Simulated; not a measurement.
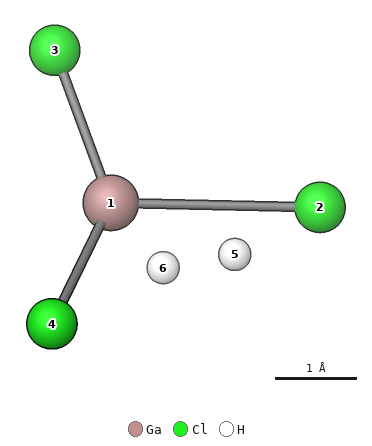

*The starting structure (ball-and-stick view, seen at a tilt; atoms are numbered from 1 in the order of the input). Sticks mark near contacts.*

Bond lengths as drawn: Cl–Ga 2.07 to 2.61 Å.

## Geometry relaxation, with input and output: GaH2Cl3

System: GaH2Cl3.
Method: RKS CAM-B3LYP-D4/def2-SVP.

The input holds or restrains some coordinates. It belongs to a series of runs on one base structure; here: pulled along the bonds that form and break, towards end B. Figures and captions count atoms from 1; the log counts them from 0 in places.

**Log**
```
The last accepted step is kept in [file] (removed where the run ends without a failure and the disk answers)
Engine: dft, aarch64-unknown-linux-gnu
Functional definition: CAM-B3LYP
  parameter alpha = 0.19
  parameter beta = 0.46
  parameter omega = 0.33/bohr
  parameter ac = 0.81
  exchange = (1 - alpha - beta)*b88_x + beta*b88_x_sr(omega) + alpha*exact_x + beta*exact_x_lr(omega)
  correlation = (1 - ac)*vwn5_c + ac*lyp_c
953 factors; integrals over basis functions are off by at most 3.0e-4 eV
285 factors; integrals over basis functions are off by at most 8.0e-7 eV
mean field evaluation 1: about -89964.4332 eV, gradient 3.0e1 eV
mean field evaluation 2: about -89963.9363 eV, gradient 3.7e1 eV
mean field evaluation 4: about -89966.2880 eV, gradient 6.3e-1 eV
mean field evaluation 8: about -89966.2889 eV, gradient 6.5e-3 eV
mean field -89966.28887373 eV, -3306.2001347686 hartree, gradient 4.7e-5 eV, S^2 0.000000; 0 other end points of the search recorded, 0 dependent functions left out
the calculation of the forces begins
reference -89966.28899111 eV, -3306.2001390824 hartree; 42, 42 occupied and 54, 54 virtual orbitals, 953 factors
relax step   1: F+E_penalty+E_count = -89966.47773759 eV  Δ(F+E_penalty+E_count) = +0.000e0 eV  max|allowed force component| = 2.588e0 eV/Å  E_restraint = 32.48320346 eV  max|allowed force component, restraints' pulls added| = 3.164e1 eV/Å  Δτ_max = 0.0000 Å  (24 SCF iters, accepted)
  distance Ga 0 - H 5 = 2.0194 Å
  distance H 4 - Cl 1 = 1.7589 Å
  distance Ga 0 - Cl 1 = 2.6138 Å
  distance H 4 - H 5 = 0.9796 Å
these checks for a lower state are left out or cut short: starts, cluster_reference, orbital_swaps, neighbouring_geometries, increment
953 factors; integrals over basis functions are off by at most 4.8e-4 eV
285 factors; integrals over basis functions are off by at most 8.2e-7 eV
mean field evaluation 16: about -89965.9983 eV, gradient 1.3e0 eV
mean field -89966.00716290 eV, -3306.1897820866 hartree, gradient 2.1e-5 eV, S^2 0.000000; 0 other end points of the search recorded, 0 dependent functions left out
the calculation of the forces begins
reference -89966.00728041 eV, -3306.1897864052 hartree; 42, 42 occupied and 54, 54 virtual orbitals, 953 factors
relax step   2: F+E_penalty+E_count = -89966.18099901 eV  Δ(F+E_penalty+E_count) = +2.967e-1 eV  max|allowed force component| = 2.299e0 eV/Å  E_restraint = 15.66791135 eV  max|allowed force component, restraints' pulls added| = 2.244e1 eV/Å  Δτ_max = 0.1950 Å  (31 SCF iters, accepted)
  distance Ga 0 - H 5 = 1.8832 Å
  distance H 4 - Cl 1 = 1.6078 Å
  distance Ga 0 - Cl 1 = 2.8603 Å
  distance H 4 - H 5 = 1.3031 Å
these checks for a lower state are left out or cut short: starts, cluster_reference, orbital_swaps, neighbouring_geometries, increment
953 factors; integrals over basis functions are off by at most 7.3e-4 eV
285 factors; integrals over basis functions are off by at most 8.6e-7 eV
mean field -89966.59158179 eV, -3306.2112590847 hartree, gradient 1.1e-5 eV, S^2 0.000000; 0 other end points of the search recorded, 0 dependent functions left out
the calculation of the forces begins
reference -89966.59169969 eV, -3306.2112634177 hartree; 42, 42 occupied and 54, 54 virtual orbitals, 953 factors
relax step   3: F+E_penalty+E_count = -89966.75639931 eV  Δ(F+E_penalty+E_count) = -5.754e-1 eV  max|allowed force component| = 2.272e0 eV/Å  E_restraint = 5.26011113 eV  max|allowed force component, restraints' pulls added| = 1.211e1 eV/Å  Δτ_max = 0.1949 Å  (30 SCF iters, accepted)
  distance Ga 0 - H 5 = 1.7258 Å
  distance H 4 - Cl 1 = 1.4501 Å
  distance Ga 0 - Cl 1 = 3.0884 Å
  distance H 4 - H 5 = 1.6135 Å
these checks for a lower state are left out or cut short: starts, cluster_reference, orbital_swaps, neighbouring_geometries, increment
954 factors; integrals over basis functions are off by at most 8.4e-4 eV
285 factors; integrals over basis functions are off by at most 9.5e-7 eV
mean field evaluation 32: about -89967.0525 eV, gradient 3.8e-1 eV
mean field -89967.05465350 eV, -3306.2282766562 hartree, gradient 1.7e-5 eV, S^2 0.000000; 0 other end points of the search recorded, 0 dependent functions left out
the calculation of the forces begins
reference -89967.05477344 eV, -3306.2282810640 hartree; 42, 42 occupied and 54, 54 virtual orbitals, 954 factors
relax step   4: F+E_penalty+E_count = -89967.21340208 eV  Δ(F+E_penalty+E_count) = -4.570e-1 eV  max|allowed force component| = 9.599e-1 eV/Å  E_restraint = 0.53617117 eV  max|allowed force component, restraints' pulls added| = 3.738e0 eV/Å  Δτ_max = 0.1921 Å  (27 SCF iters, accepted)
  distance Ga 0 - H 5 = 1.5626 Å
  distance H 4 - Cl 1 = 1.3334 Å
  distance Ga 0 - Cl 1 = 3.3598 Å
  distance H 4 - H 5 = 1.8730 Å
these checks for a lower state are left out or cut short: starts, cluster_reference, orbital_swaps, neighbouring_geometries, increment
954 factors; integrals over basis functions are off by at most 8.9e-4 eV
285 factors; integrals over basis functions are off by at most 1.0e-6 eV
mean field -89967.12249199 eV, -3306.2307696747 hartree, gradient 1.1e-5 eV, S^2 0.000000; 0 other end points of the search recorded, 0 dependent functions left out
the calculation of the forces begins
reference -89967.12261315 eV, -3306.2307741272 hartree; 42, 42 occupied and 54, 54 virtual orbitals, 954 factors
relax step   5: F+E_penalty+E_count = -89967.27549390 eV  Δ(F+E_penalty+E_count) = -6.209e-2 eV  max|allowed force component| = 6.165e-1 eV/Å  E_restraint = 0.02646953 eV  max|allowed force component, restraints' pulls added| = 7.776e-1 eV/Å  Δτ_max = 0.1926 Å  (28 SCF iters, accepted)
  distance Ga 0 - H 5 = 1.5551 Å
  distance H 4 - Cl 1 = 1.3104 Å
  distance Ga 0 - Cl 1 = 3.5250 Å
  distance H 4 - H 5 = 1.9429 Å
these checks for a lower state are left out or cut short: starts, cluster_reference, orbital_swaps, neighbouring_geometries, increment
953 factors; integrals over basis functions are off by at most 1.2e-3 eV
285 factors; integrals over basis functions are off by at most 8.8e-7 eV
mean field -89967.16841147 eV, -3306.2324571845 hartree, gradient 8.5e-6 eV, S^2 0.000000; 0 other end points of the search recorded, 0 dependent functions left out
the calculation of the forces begins
reference -89967.16853457 eV, -3306.2324617082 hartree; 42, 42 occupied and 54, 54 virtual orbitals, 953 factors
relax step   6: F+E_penalty+E_count = -89967.31837278 eV  Δ(F+E_penalty+E_count) = -4.288e-2 eV  max|allowed force component| = 6.060e-1 eV/Å  E_restraint = 0.00467342 eV  max|allowed force component, restraints' pulls added| = 4.097e-1 eV/Å  Δτ_max = 0.1999 Å  (30 SCF iters, accepted)
  distance Ga 0 - H 5 = 1.5324 Å
  distance H 4 - Cl 1 = 1.3153 Å
  distance Ga 0 - Cl 1 = 3.5336 Å
  distance H 4 - H 5 = 1.9270 Å
these checks for a lower state are left out or cut short: starts, cluster_reference, orbital_swaps, neighbouring_geometries, increment
953 factors; integrals over basis functions are off by at most 1.2e-3 eV
285 factors; integrals over basis functions are off by at most 1.1e-6 eV
mean field -89967.13979820 eV, -3306.2314056662 hartree, gradient 2.3e-5 eV, S^2 0.000000; 0 other end points of the search recorded, 0 dependent functions left out
the calculation of the forces begins
reference -89967.13992105 eV, -3306.2314101810 hartree; 42, 42 occupied and 54, 54 virtual orbitals, 953 factors
relax step   7: F+E_penalty+E_count = -89967.29042560 eV  Δ(F+E_penalty+E_count) = +2.795e-2 eV  max|allowed force component| = 1.527e0 eV/Å  E_restraint = 0.01777626 eV  max|allowed force component, restraints' pulls added| = 1.918e0 eV/Å  Δτ_max = 0.1951 Å  (27 SCF iters, rejected (line search))
  distance Ga 0 - H 5 = 1.5392 Å
  distance H 4 - Cl 1 = 1.3548 Å
  distance Ga 0 - Cl 1 = 3.5290 Å
  distance H 4 - H 5 = 1.9390 Å
these checks for a lower state are left out or cut short: starts, cluster_reference, orbital_swaps, neighbouring_geometries, increment
953 factors; integrals over basis functions are off by at most 1.2e-3 eV
285 factors; integrals over basis functions are off by at most 9.8e-7 eV
mean field evaluation 64: about -89967.1866 eV, gradient 1.7e-4 eV
mean field -89967.18661448 eV, -3306.2331261327 hartree, gradient 1.9e-5 eV, S^2 0.000000; 0 other end points of the search recorded, 0 dependent functions left out
the calculation of the forces begins
reference -89967.18673708 eV, -3306.2331306382 hartree; 42, 42 occupied and 54, 54 virtual orbitals, 953 factors
relax step   8: F+E_penalty+E_count = -89967.33689377 eV  Δ(F+E_penalty+E_count) = -1.852e-2 eV  max|allowed force component| = 5.846e-1 eV/Å  E_restraint = 0.00646470 eV  max|allowed force component, restraints' pulls added| = 3.924e-2 eV/Å  Δτ_max = 0.0974 Å  (27 SCF iters, accepted)
```

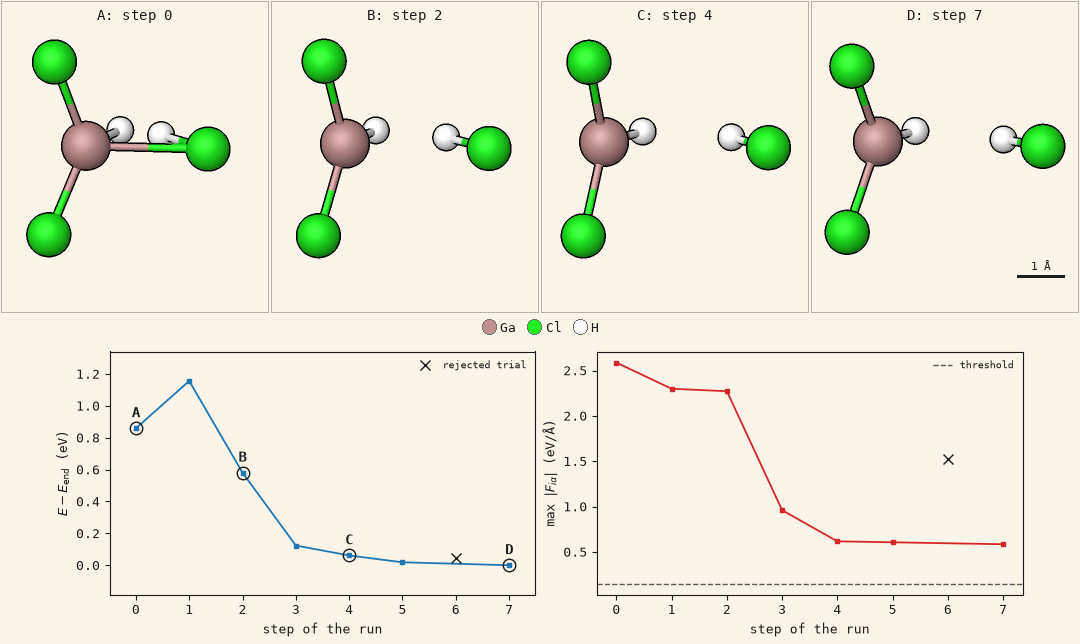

*Frames of the restrained relaxation (ball-and-stick view, seen at a tilt) above the curves, on which the letters mark them (the first geometry is step 0 here and step 1 in the log).*

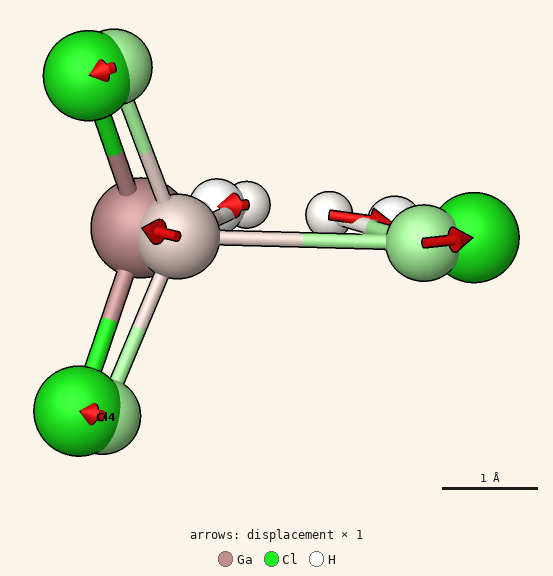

*Start (faint) and end (solid) with the displacements as red arrows, at true length (ball-and-stick view, seen at a tilt). The two geometries are laid on each other by the best rigid fit.*

H5 moves most after the best rigid fit: 0.71 Å. By element the largest moves are H 0.71 Å, Cl 0.61 Å, Ga 0.53 Å. Among the contacts that change: Ga1–Cl2 2.614 → 3.535 Å, Ga1–H6 2.019 → 1.537 Å, Cl2–H5 1.759 → 1.312 Å, Ga1–Cl3 2.067 → 2.127 Å. New bonds form: Cl2–H5 (1.76 → 1.31 Å), Ga1–H6 (2.02 → 1.54 Å). Among the angles that change: Cl3–Ga1–Cl4 131.6° → 117.0°, Cl3–Ga1–H6 108.4° → 121.7°, Cl4–Ga1–H6 108.7° → 121.2°. Over 7 geometry steps the energy falls by 0.859 eV. The largest force component goes from 2.6 to 0.58 eV/Å. The line search rejected the trial step at point 6 (counted from 0) and went back. (Atoms are counted from 1 in the order of the input.)

```
  distance Ga 0 - H 5 = 1.5369 Å
  distance H 4 - Cl 1 = 1.3118 Å
  distance Ga 0 - Cl 1 = 3.5354 Å
  distance H 4 - H 5 = 1.9257 Å
953 factors; integrals over basis functions are off by at most 1.2e-3 eV
285 factors; integrals over basis functions are off by at most 9.8e-7 eV
mean field -89967.18661448 eV, -3306.2331261327 hartree, gradient 1.9e-5 eV, S^2 0.000000; 1 other end points of the search recorded, 0 dependent functions left out
the calculation of the forces begins
reference -89967.18673708 eV, -3306.2331306382 hartree; 42, 42 occupied and 54, 54 virtual orbitals, 953 factors
Total energy: -89967.33701638 eV, -3306.2386533005 hartree
Atom 0 at    -0.591294     0.751466    -0.169079 Å, force     0.120175     0.012783    -0.120314 eV/Å
Atom 1 at     1.674760    -1.935578     0.210603 Å, force    -0.549618     0.292557     0.318834 eV/Å
Atom 2 at    -1.523454     0.472465    -2.060641 Å, force    -0.003316     0.001002    -0.003945 eV/Å
Atom 3 at     0.546374     2.530072     0.095851 Å, force     0.002049     0.005808    -0.005312 eV/Å
Atom 4 at     0.658255    -1.557819     0.948758 Å, force     0.584617    -0.306148    -0.335443 eV/Å
Atom 5 at    -0.764641    -0.260506     0.974508 Å, force    -0.153906    -0.006001     0.146180 eV/Å
Dipole moment:    -0.197935    -0.168336     0.367846 e Å
```

**Trajectory as extended XYZ (Å, eV, eV/Å), 8 frames, from step=1 to step=8**
```
6
Properties=species:S:1:pos:R:3:forces:R:3 step=1 energy=-89966.47774
Ga   -0.1453    0.5690   -0.4049    1.3069  -2.5876   1.2063
Cl    1.4974   -1.4352   -0.0631   -0.6247   1.1300  -0.4722
Cl   -1.4616    0.1746   -1.9486   -0.5539  -0.0904  -0.5717
Cl    0.6830    2.3363    0.2734    0.2547   0.7144   0.2649
H     0.1044   -1.0930    0.9548   -1.0771   1.0354   0.0409
H    -0.6779   -0.5516    1.1884    0.6942  -0.2018  -0.4683
6
Properties=species:S:1:pos:R:3:forces:R:3 step=2 energy=-89966.18100
Ga   -0.2694    0.6280   -0.3420   -0.0732  -2.2985   2.2518
Cl    1.5526   -1.5510   -0.0048   -1.9346   0.9183   0.9936
Cl   -1.4692    0.1742   -1.9546   -0.4739  -0.1070  -0.9640
Cl    0.6848    2.3452    0.2770    0.5587   0.9298   0.1054
H     0.2642   -1.1769    0.8812    1.1766   0.0693  -1.2073
H    -0.7631   -0.4193    1.1432    0.7463   0.4882  -1.1795
6
Properties=species:S:1:pos:R:3:forces:R:3 step=3 energy=-89966.75640
Ga   -0.4036    0.6879   -0.2705   -0.5771  -1.8152   2.2717
Cl    1.5908   -1.6480    0.0518   -2.1446   0.7999   1.3078
Cl   -1.4728    0.1731   -1.9680   -0.3200  -0.0055  -1.0080
Cl    0.6932    2.3564    0.2762    0.5769   0.8969  -0.0798
H     0.4218   -1.2773    0.8256    2.0739  -0.6826  -1.3499
H    -0.8293   -0.2920    1.0848    0.3909   0.8065  -1.1417
6
Properties=species:S:1:pos:R:3:forces:R:3 step=4 energy=-89967.21340
Ga   -0.5616    0.7635   -0.1915   -0.0076  -0.7466   0.7051
Cl    1.6397   -1.7568    0.1095   -0.9570   0.4240   0.5193
Cl   -1.4784    0.1791   -1.9945   -0.0557   0.2251  -0.4817
Cl    0.7053    2.3802    0.2681    0.1622   0.4415  -0.2553
H     0.5586   -1.3823    0.7943    0.9599  -0.4548  -0.4910
H    -0.8637   -0.1836    1.0141   -0.1019   0.1108   0.0036
6
Properties=species:S:1:pos:R:3:forces:R:3 step=5 energy=-89967.27549
Ga   -0.6375    0.8195   -0.1736    0.3493  -0.6165   0.2511
Cl    1.6657   -1.8284    0.1581   -0.5255   0.2121   0.2985
Cl   -1.5010    0.2946   -2.0432   -0.0098   0.2705  -0.0900
Cl    0.6547    2.4662    0.1910   -0.1147   0.1650  -0.2026
H     0.6151   -1.5415    0.8868    0.5546  -0.2219  -0.3168
H    -0.7970   -0.2102    0.9808   -0.2540   0.1908   0.0598
6
Properties=species:S:1:pos:R:3:forces:R:3 step=6 energy=-89967.31837
Ga   -0.5738    0.7199   -0.1544   -0.0184   0.3078  -0.3996
Cl    1.6549   -1.9990    0.2015   -0.5874   0.4374   0.3670
Cl   -1.5087    0.4932   -2.0645    0.0867  -0.0485   0.1616
Cl    0.5293    2.5339    0.0882   -0.0226  -0.1703   0.0381
H     0.7041   -1.4721    0.9420    0.6060  -0.4519  -0.3555
H    -0.8058   -0.2757    0.9871   -0.0643  -0.0745   0.1884
6
Properties=species:S:1:pos:R:3:forces:R:3 step=7 energy=-89967.29043 accepted=F
Ga   -0.5894    0.7605   -0.1644    0.1524  -0.0263  -0.0962
Cl    1.7274   -1.8731    0.2239   -1.5091   0.4073   0.8273
Cl   -1.5313    0.4561   -2.0491    0.0110   0.0198   0.0139
Cl    0.5715    2.5270    0.0846   -0.0230  -0.0006  -0.0198
H     0.5889   -1.6274    0.9160    1.5272  -0.4074  -0.8516
H    -0.7670   -0.2431    0.9891   -0.1585   0.0072   0.1265
6
Properties=species:S:1:pos:R:3:forces:R:3 step=8 energy=-89967.33689
Ga   -0.5913    0.7515   -0.1691    0.1202   0.0128  -0.1203
Cl    1.6748   -1.9356    0.2106   -0.5496   0.2926   0.3188
Cl   -1.5235    0.4725   -2.0606   -0.0033   0.0010  -0.0039
Cl    0.5464    2.5301    0.0959    0.0020   0.0058  -0.0053
H     0.6583   -1.5578    0.9488    0.5846  -0.3061  -0.3354
H    -0.7646   -0.2605    0.9745   -0.1539  -0.0060   0.1462
```

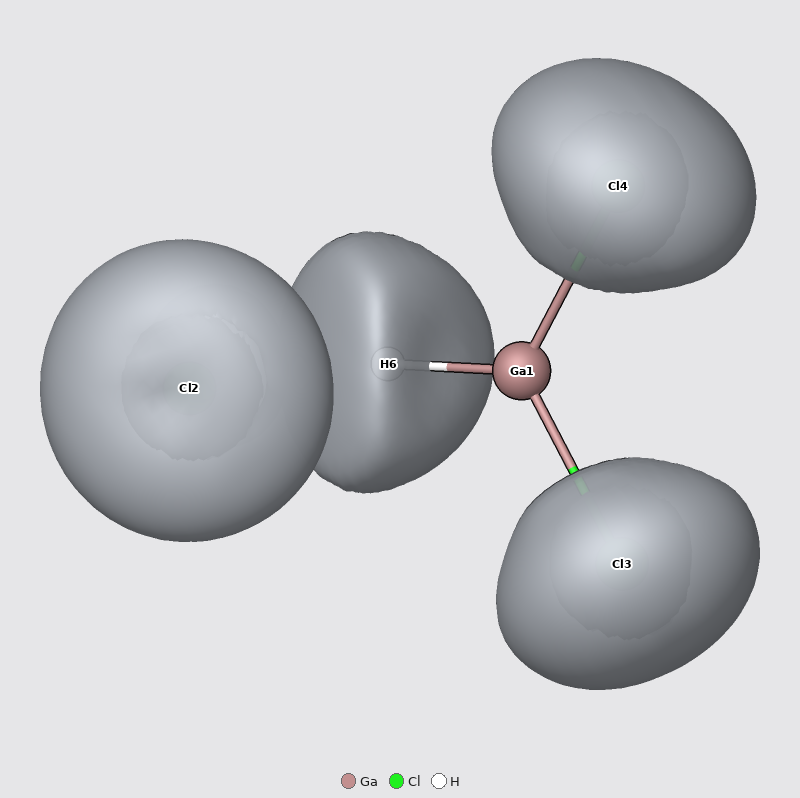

*Isosurface of the ELF at 0.75 (grey), seen face on. Core shells and regions of very low density are left out.*

Along the contacts the grid gives the following. Ga1···H5 (2.85 Å): the ELF is only about 0.05 between them (a non-bonded, intermolecular contact). Ga–Cl (2.13 Å): the ELF peaks at about 0.85 in the valence shell of Cl, 0.8 Å from its nucleus, and is about 0.55 at the midpoint.

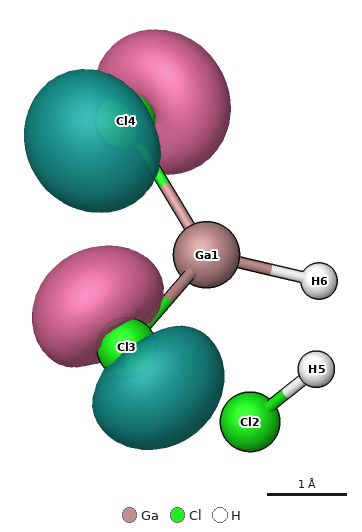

*The HOMO at ±0.15 Å⁻³ᐟ² (teal and pink are the two phases), seen at an oblique angle.*

Its energy is −10.39 eV.

The run was set up as follows.

**The input**
```yaml
crystal:
  periodic: [false, false, false]
  atoms:
    - { symbol: Ga, position_ang: [-0.1453, 0.569, -0.4049] }
    - { symbol: Cl, position_ang: [1.4974, -1.4352, -0.0631] }
    - { symbol: Cl, position_ang: [-1.4616, 0.1746, -1.9486] }
    - { symbol: Cl, position_ang: [0.683, 2.3363, 0.2734] }
    - { symbol: H, position_ang: [0.1044, -1.093, 0.9548] }
    - { symbol: H, position_ang: [-0.6779, -0.5516, 1.1884] }
basis:
  gaussian: { orbitals: def2-SVP }
hamiltonian:
  xc: cam_b3lyp
  dispersion: d4
relax:
  f_tol: 0.15
  max_steps: 25
  restrain:
    - { distance: [0, 5], at: 1.53, k: 30.0 }
    - { distance: [4, 1], at: 1.33, k: 30.0 }
    - { distance: [0, 1], at: 3.54, k: 30.0 }
    - { distance: [4, 5], at: 1.92, k: 30.0 }
output:
  orbitals: {}
```

Run as:
```bash
dft run input.yaml --threads 2 --pin off --max-ram 3072MiB --backend cpu --events-out ev --progress --plain --runs-dir out
```

**Results in brief**

- outcome: converged under the restraints of the input
- total energy: −89967.3370 eV
- mean-field energy: −89967.1867 eV
- largest force (length of the vector) at the end, held atoms and coordinates included: 0.740 eV/Å
- hardware: 2 threads of Arm Neoverse V1, 24 GiB of memory available, shared host
- wall time: 26 s (CPU time 50 s)
- peak memory: 0.27 GiB
